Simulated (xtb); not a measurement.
# C14H16Nb (Nb(C6H5Me)2): GFN2-xTB

We compute a geometry optimisation of C14H16Nb (Nb(C6H5Me)2). 

The results are computed with xtb 6.7.1.

1 further run of the same task is left out (set aside as unsound or not needed).

**1. Starting point**

The species is C14H16Nb (31 atoms), meant as a doublet with charge 0. SMILES: `C[c]12->[Nb]3456789%10%11(<-[cH]([cH]->3[cH]->41)[cH]->5[cH]->62)<-[cH]1[cH]->7[cH]->8[c]->9(C)[cH]->%10[cH]->%111`. All atoms were displaced at random from a relaxed shape. The run starts from this shape.

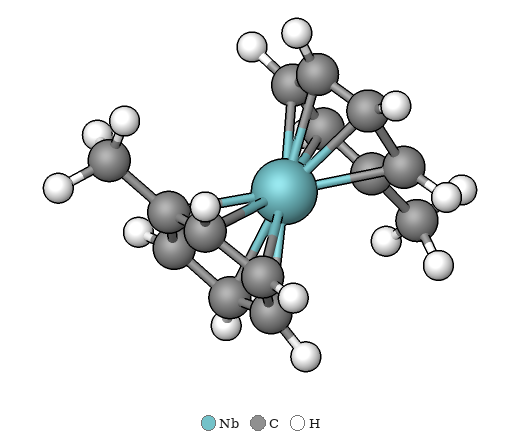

The structure, seen from a chosen angle (niobium teal, carbon grey, hydrogen white).

**2. A geometry optimisation at GFN2-xTB**

Contents of detailed.inp:

```
$opt
   hessian=lindh-d2
$end
```

Contents of geom.xyz:

```xyz
31
Nb(C6H5Me)2
Nb     0.21755     0.04474    -0.01771
C     -0.31212     1.31568     1.91012
C     -0.87255     2.73765     2.01479
C     -1.23466     0.17887     1.94720
C     -0.59390    -1.10140     1.90208
C      0.76585    -1.23790     1.91361
C      1.65484    -0.07635     1.91479
C      1.00790     1.17829     2.02816
H     -1.01998     3.07012     3.12774
H     -0.26640     3.41286     1.48562
H     -1.87911     2.74975     1.52811
H     -2.31917     0.39521     1.93518
H     -1.38210    -1.89504     2.03358
H      1.06581    -2.28941     2.01526
H      2.68041    -0.31696     2.05119
H      1.78134     1.96520     1.99583
C     -0.13044    -1.29891    -1.76943
C     -0.40228    -2.87764    -2.00348
C     -1.18915    -0.43363    -1.93382
C     -0.85931     0.89650    -1.87554
C      0.52081     1.41744    -1.91938
C      1.52894     0.61879    -1.91101
C      1.19223    -0.98892    -1.89981
H     -0.42315    -3.15938    -3.11448
H      0.45842    -3.41474    -1.47835
H     -1.23632    -3.15070    -1.54533
H     -2.19836    -0.78585    -1.95352
H     -1.70844     1.65110    -2.00304
H      0.70238     2.46822    -2.04245
H      2.54534     0.80286    -2.06216
H      2.06176    -1.64396    -1.89682
```

On the command line:

```console
$ xtb geom.xyz --opt tight --uhf 1 --input detailed.inp > xtb.out 2> xtb.err
```

Output:

```text
* xtb version 6.7.1
   ID    Z sym.   atoms
    1   41 Nb     1
    2    6 C      2-8, 17-23
    3    1 H      9-16, 24-31

           -------------------------------------------------
          |                Calculation Setup                |
           -------------------------------------------------

          program call               : xtb geom.xyz --opt tight --uhf 1 --input detailed.inp
          coordinate file            : geom.xyz
          omp threads                :                     1

           -------------------------------------------------
          |                 G F N 2 - x T B                 |
           -------------------------------------------------

      * Hamiltonian:
        H0-scaling (s, p, d)           1.850000    2.230000    2.230000
        zeta-weighting                 0.500000
      * Dispersion:
        s8                             2.700000
        a1                             0.520000
        a2                             5.000000
        s9                             5.000000
      * Repulsion:
        kExp                           1.500000    1.000000
        rExp                           1.000000
      * Coulomb:
        alpha                          2.000000
        third order                    shell-resolved
        anisotropic                    true
        a3                             3.000000
        a5                             4.000000
        cn-shift                       1.200000
        cn-exp                         4.000000
        max-rad                        5.000000

          ...................................................
          :                      SETUP                      :
          :.................................................:
          :  # basis functions                  82          :
          :  # atomic orbitals                  81          :
          :  # shells                           47          :
          :  # electrons                        77          :
          :  max. iterations                   250          :
          :  Hamiltonian                  GFN2-xTB          :
          :  restarted?                      false          :
          :  GBSA solvation                  false          :
          :  PC potential                    false          :
          :  electronic temp.          300.0000000     K    :
          :  accuracy                    1.0000000          :
          :  -> integral cutoff          0.2500000E+02      :
          :  -> integral neglect         0.1000000E-07      :
          :  -> SCF convergence          0.1000000E-05 Eh   :
          :  -> wf. convergence          0.1000000E-03 e    :
          :  Broyden damping             0.4000000          :
          :  net charge                          0          :
          :  unpaired electrons                  1          :
          ...................................................

 iter      E             dE          RMSdq      gap      omega  full diag
   1    -18.0646273 -0.180646E+02  0.224E+01    1.75       0.0  T
   2    -22.2392741 -0.417465E+01  0.306E+01    0.22       1.0  T
   3    -25.2046569 -0.296538E+01  0.208E+01    0.42       1.0  T
[... 23 lines of this table left out ...]
  27    -40.4525763 -0.297480E-07  0.377E-04    1.07      47.6  T

   *** convergence criteria satisfied after 27 iterations ***

         #    Occupation            Energy/Eh            Energy/eV
      -------------------------------------------------------------
         1        2.0000           -0.7073001             -19.2466
       ...           ...                  ...                  ...
        33        2.0000           -0.4051636             -11.0251
        34        2.0000           -0.4032024             -10.9717
        35        2.0000           -0.3878166             -10.5530
[... 8 lines of this table left out ...]
        44                         -0.1584709              -4.3122
       ...                                ...                  ...
        81                          3.2309310              87.9181
      -------------------------------------------------------------
                  HL-Gap            0.0394110 Eh            1.0724 eV
             Fermi-level           -0.2605759 Eh           -7.0906 eV

 SCC (total)                   0 d,  0 h,  0 min,  0.055 sec
 SCC setup                      ...        0 min,  0.000 sec (  0.358%)
 Dispersion                     ...        0 min,  0.000 sec (  0.521%)
 classical contributions        ...        0 min,  0.000 sec (  0.110%)
 integral evaluation            ...        0 min,  0.005 sec (  8.997%)
 iterations                     ...        0 min,  0.036 sec ( 65.824%)
 molecular gradient             ...        0 min,  0.013 sec ( 23.463%)
 printout                       ...        0 min,  0.000 sec (  0.702%)

[... 3 lines left out ...]
         :: total energy             -39.751579137995 Eh    ::
[... 39 lines left out ...]
          :   energy convergence         0.1000000E-05 Eh   :
          :   grad. convergence          0.8000000E-03 Eh/α :
[... 26 lines left out ...]
 * total energy  :   -39.7515791 Eh     change        0.6569380E-08 Eh
[... 16 lines left out ...]
 * total energy  :   -39.8215337 Eh     change       -0.6995459E-01 Eh
[... 16 lines left out ...]
 * total energy  :   -39.8453053 Eh     change       -0.2377153E-01 Eh
[... 16 lines left out ...]
 * total energy  :   -39.8469598 Eh     change       -0.1654517E-02 Eh
[... 16 lines left out ...]
 * total energy  :   -39.8476086 Eh     change       -0.6487890E-03 Eh
[... 16 lines left out ...]
 * total energy  :   -39.8478463 Eh     change       -0.2377106E-03 Eh
[... 16 lines left out ...]
 * total energy  :   -39.8479875 Eh     change       -0.1412026E-03 Eh
[... 16 lines left out ...]
 * total energy  :   -39.8480458 Eh     change       -0.5830281E-04 Eh
[... 16 lines left out ...]
 * total energy  :   -39.8480878 Eh     change       -0.4199398E-04 Eh
[... 16 lines left out ...]
 * total energy  :   -39.8481112 Eh     change       -0.2341469E-04 Eh
[... 16 lines left out ...]
 * total energy  :   -39.8481243 Eh     change       -0.1314963E-04 Eh
[... 16 lines left out ...]
 * total energy  :   -39.8481327 Eh     change       -0.8413200E-05 Eh
[... 16 lines left out ...]
 * total energy  :   -39.8481364 Eh     change       -0.3702247E-05 Eh
[... 16 lines left out ...]
 * total energy  :   -39.8481381 Eh     change       -0.1671354E-05 Eh
[... 18 lines left out ...]
 * total energy  :   -39.8481389 Eh     change       -0.7415625E-06 Eh
[... 4 lines left out ...]
   *** GEOMETRY OPTIMIZATION CONVERGED AFTER 15 ITERATIONS ***
[... 2 lines left out ...]
 total energy gain   :        -0.0965597 Eh      -60.5921 kcal/mol
[... 15 lines left out ...]
 final structure:
[... 36 lines left out ...]
          |                Final Singlepoint                |
[... 18 lines left out ...]
          :  -> SCF convergence          0.1000000E-05 Eh   :
          :  -> wf. convergence          0.1000000E-03 e    :
[... 10 lines left out ...]
   *** convergence criteria satisfied after 3 iterations ***
[... 28 lines left out ...]
         :: total energy             -39.848138866416 Eh    ::
[... 71 lines left out ...]
    11   1 H    0.997 --     3 C    0.975
[... 5 lines of this table left out ...]
    17   6 C    3.990 --    23 C    1.259    19 C    1.244    18 C    1.011
                             1 Nb   0.293
    18   6 C    3.996 --    17 C    1.011    26 H    0.975    25 H    0.975
                            24 H    0.968
    19   6 C    3.985 --    17 C    1.244    20 C    1.240    27 H    0.944
                             1 Nb   0.355
    20   6 C    3.989 --    21 C    1.282    19 C    1.240    28 H    0.946
                             1 Nb   0.336
    21   6 C    3.990 --    20 C    1.282    22 C    1.263    29 H    0.946
                             1 Nb   0.311
    22   6 C    3.988 --    21 C    1.263    23 C    1.242    30 H    0.946
                             1 Nb   0.352
    23   6 C    3.987 --    17 C    1.259    22 C    1.242    31 H    0.944
                             1 Nb   0.337
    24   1 H    0.995 --    18 C    0.968
    25   1 H    0.997 --    18 C    0.975
    26   1 H    0.997 --    18 C    0.975
[... 4 lines of this table left out ...]
    31   1 H    0.998 --    23 C    0.944
 ---------------------------------------------------------------------------

Topologies differ in total number of bonds
Writing topology from bond orders to xtbtopo.mol

molecular dipole:
                 x           y           z       tot (Debye)
 q only:       -0.154      -0.015       0.000
   full:       -0.138      -0.011      -0.000       0.351
molecular quadrupole (traceless):
                xx          xy          yy          xz          yz          zz
 q only:       -0.289      -0.470       4.484      -0.279       2.816      -4.195
  q+dip:        2.772      -0.268       5.500      -0.251       2.479      -8.272
   full:       -1.139      -0.357       2.459      -0.252       2.565      -1.320

           -------------------------------------------------
          |                Geometry Summary                 |
           -------------------------------------------------

      molecular mass/u    :      277.1837276
   center of mass at/Å    :        0.1105733       0.0173205       0.0124827
  moments of inertia/u·Å² :        0.5432944E+03   0.9717398E+03   0.1108635E+04
rotational constants/cm⁻¹ :        0.3102854E-01   0.1734789E-01   0.1520575E-01

 * 42 selected distances

     #   Z          #   Z                                           value/Å
     1  41 Nb       2   6 C                                       2.3827057
     2   6 C        3   6 C                                       1.5026525
     1  41 Nb       4   6 C                                       2.3489365
     2   6 C        4   6 C                                       1.4168464
     1  41 Nb       5   6 C                                       2.3643216
     4   6 C        5   6 C                                       1.4190629
     1  41 Nb       6   6 C                                       2.3829549
     5   6 C        6   6 C                                       1.4092997
     1  41 Nb       7   6 C                                       2.3573396
     6   6 C        7   6 C                                       1.4130746
     1  41 Nb       8   6 C                                       2.3584985
     2   6 C        8   6 C                                       1.4138650
     7   6 C        8   6 C                                       1.4183399
     3   6 C        9   1 H                                       1.0922359
     3   6 C       10   1 H                                       1.0890575
     3   6 C       11   1 H                                       1.0888955
     4   6 C       12   1 H                                       1.0859097
     5   6 C       13   1 H                                       1.0854315
     6   6 C       14   1 H                                       1.0854963
     7   6 C       15   1 H                                       1.0851909
     8   6 C       16   1 H                                       1.0858829
     1  41 Nb      17   6 C                                       2.3832515 (max)
    17   6 C       18   6 C                                       1.5026946
     1  41 Nb      19   6 C                                       2.3482893
    17   6 C       19   6 C                                       1.4171143
     1  41 Nb      20   6 C                                       2.3647595
    19   6 C       20   6 C                                       1.4189334
     1  41 Nb      21   6 C                                       2.3815660
    20   6 C       21   6 C                                       1.4092022
     1  41 Nb      22   6 C                                       2.3559988
    21   6 C       22   6 C                                       1.4132870
     1  41 Nb      23   6 C                                       2.3597704
    17   6 C       23   6 C                                       1.4136506
    22   6 C       23   6 C                                       1.4183087
    18   6 C       24   1 H                                       1.0923077
    18   6 C       25   1 H                                       1.0888683
    18   6 C       26   1 H                                       1.0888007
    19   6 C       27   1 H                                       1.0858914
    20   6 C       28   1 H                                       1.0853124
    21   6 C       29   1 H                                       1.0855072
    22   6 C       30   1 H                                       1.0851143 (min)
    23   6 C       31   1 H                                       1.0859255

 * 3 distinct bonds (by element types)

   Z      Z             #   av. dist./Å        max./Å        min./Å
   1 H    6 C          16     1.0872392     1.0923077     1.0851143
   6 C    6 C          14     1.4275951     1.5026946     1.4092022
   6 C   41 Nb         12     2.3656993     2.3832515     2.3482893

optimized geometry written to: xtbopt.xyz

           -------------------------------------------------
          | TOTAL ENERGY              -39.848138866416 Eh   |
          | GRADIENT NORM               0.000352934991 Eh/α |
          | HOMO-LUMO GAP               1.090886785534 eV   |
           -------------------------------------------------

------------------------------------------------------------------------
------------------------------------------------------------------------
 total:
 * wall-time:     0 d,  0 h,  0 min,  0.623 sec
 *  cpu-time:     0 d,  0 h,  0 min,  0.623 sec
 * ratio c/w:     1.000 speedup
 SCF:
 * wall-time:     0 d,  0 h,  0 min,  0.055 sec
 *  cpu-time:     0 d,  0 h,  0 min,  0.055 sec
 * ratio c/w:     1.000 speedup
 ANC optimizer:
 * wall-time:     0 d,  0 h,  0 min,  0.553 sec
 *  cpu-time:     0 d,  0 h,  0 min,  0.553 sec
 * ratio c/w:     1.000 speedup
```

Standard error:

```text
normal termination of xtb
```

It also wrote xtbopt.xyz:

```text
31
 energy: -39.848138866416 gnorm: 0.000352934991 xtb: 6.7.1
Nb           0.20318822138700        0.02557472383711        0.01267166050063
C           -0.34522496238210        1.36365927382583        1.90636063227333
C           -0.91563779583737        2.74828989772377        2.03042194258432
C           -1.19956040928398        0.23356253230890        1.88524721446925
C           -0.66119471451337       -1.07905152003717        1.91599991481794
C            0.73520198637396       -1.26749439729834        1.94228476507641
C            1.59689354675809       -0.14814372914568        1.90593766084802
C            1.05417649637934        1.16221663416829        1.89585470903204
H           -1.02230017827468        3.01904457696884        3.08317742297449
H           -0.26102399265052        3.47889595874633        1.55740867843967
H           -1.89846756779911        2.80386932900536        1.56496542138652
H           -2.27216221523522        0.37424241531532        1.97976830156640
H           -1.32633925626063       -1.92979379283758        2.02546109955521
H            1.14687073852361       -2.26538202305273        2.05652658639709
H            2.66785442177400       -0.28572899781573        2.01434555112514
H            1.71759375917656        2.01677899118737        1.98935416480107
C           -0.08007645894530       -1.39117939933556       -1.88270572581884
C           -0.37422597017605       -2.85932021626633       -2.00970718087256
C           -1.13629453652217       -0.44673474188812       -1.85740083416344
C           -0.86106520093326        0.94490314658469       -1.88845594369930
C            0.47280262067559        1.39874739307972       -1.91438839475835
C            1.53420031941748        0.46617981006689       -1.88073882248865
C            1.25419215253156       -0.92420036381466       -1.87461031954250
H           -0.43166539841264       -3.14271680583525       -3.06304611675149
H            0.41079783272432       -3.45146591492657       -1.54201592693150
H           -1.32584413286513       -3.10404571323474       -1.54064518611653
H           -2.16183580944448       -0.79118853596279       -1.95108428031805
H           -1.67751132334264        1.65194041044419       -1.99530553178892
H            0.68486012496992        2.45734830421917       -2.02717713589220
H            2.55814099751657        0.80827989752934       -1.99021891982920
H            2.06979670466947       -1.63459714356008       -1.97135540687593
```

It took 0.65 s on 1 thread of Intel Xeon at 2.70GHz, shared host.

Step by step:

| step | energy from the first frame kept (eV) |
| --- | --- |
| 0 | 0.0000 |
| 1 | -1.9036 |
| 2 | -2.5504 |
| 3 | -2.5954 |
| 4 | -2.6131 |
| 5 | -2.6196 |
| 6 | -2.6234 |
| 7 | -2.6250 |
| 8 | -2.6261 |
| 9 | -2.6268 |
| 10 | -2.6271 |
| 11 | -2.6274 |
| 12 | -2.6275 |
| 13 | -2.6275 |
| 14 | -2.6275 |

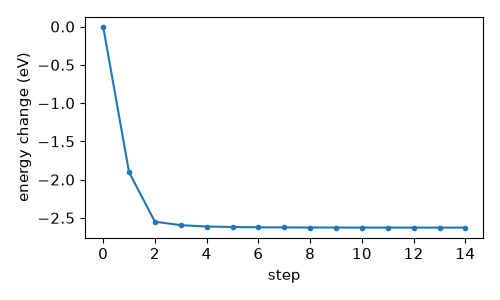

Energy along the run.

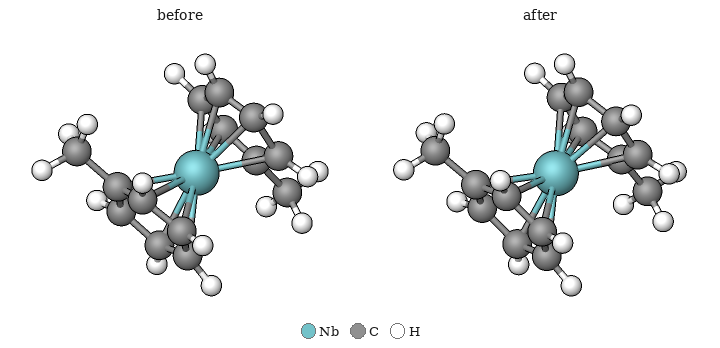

Before and after, at one scale.

After the run. Some bond lengths: Nb1–C2 2.383 Å, C2–C3 1.503 Å, Nb1–C4 2.349 Å, C2–C4 1.417 Å, Nb1–C5 2.364 Å, C4–C5 1.419 Å, Nb1–C6 2.383 Å, C5–C6 1.409 Å, Nb1–C7 2.357 Å, C6–C7 1.413 Å, Nb1–C8 2.358 Å, C2–C8 1.414 Å, C7–C8 1.418 Å, Nb1–C17 2.383 Å, C17–C18 1.503 Å, Nb1–C19 2.348 Å. Some angles: Nb1–C2–C3 132.1°, Nb1–C2–C4 71.3°, Nb1–C2–C8 71.7°, C3–C2–C4 120.5°, C3–C2–C8 120.5°, C4–C2–C8 118.9°, C2–Nb1–C4 34.8°, C2–Nb1–C5 62.5°, C2–Nb1–C6 73.3°, C2–Nb1–C7 62.6°.

**3. Summary of results**

At GFN2-xTB:

| quantity | value |
| --- | --- |
| total energy at the end | -39.84814 Eh |
| dipole moment | 0.35 D |
| HOMO energy (partly filled) | -7.11 eV |
| LUMO energy | -6.02 eV |
| dispersion energy | -77.88 kJ/mol |
| mean polarisability (D4 model) | 153.1 bohr³ |

In words: At the final geometry: Some bond lengths: Nb1–C2 2.383 Å, C2–C3 1.503 Å, Nb1–C4 2.349 Å, C2–C4 1.417 Å, Nb1–C5 2.364 Å, C4–C5 1.419 Å, Nb1–C6 2.383 Å, C5–C6 1.409 Å, Nb1–C7 2.357 Å, C6–C7 1.413 Å, Nb1–C8 2.358 Å, C2–C8 1.414 Å, C7–C8 1.418 Å, Nb1–C17 2.383 Å, C17–C18 1.503 Å, Nb1–C19 2.348 Å. Some angles: Nb1–C2–C3 132.1°, Nb1–C2–C4 71.3°, Nb1–C2–C8 71.7°, C3–C2–C4 120.5°, C3–C2–C8 120.5°, C4–C2–C8 118.9°, C2–Nb1–C4 34.8°, C2–Nb1–C5 62.5°, C2–Nb1–C6 73.3°, C2–Nb1–C7 62.6°. The optimisation took 15 steps and changed the energy by -2.628 eV. Mulliken charges run from -0.10 on C18 to +0.05 on H26.
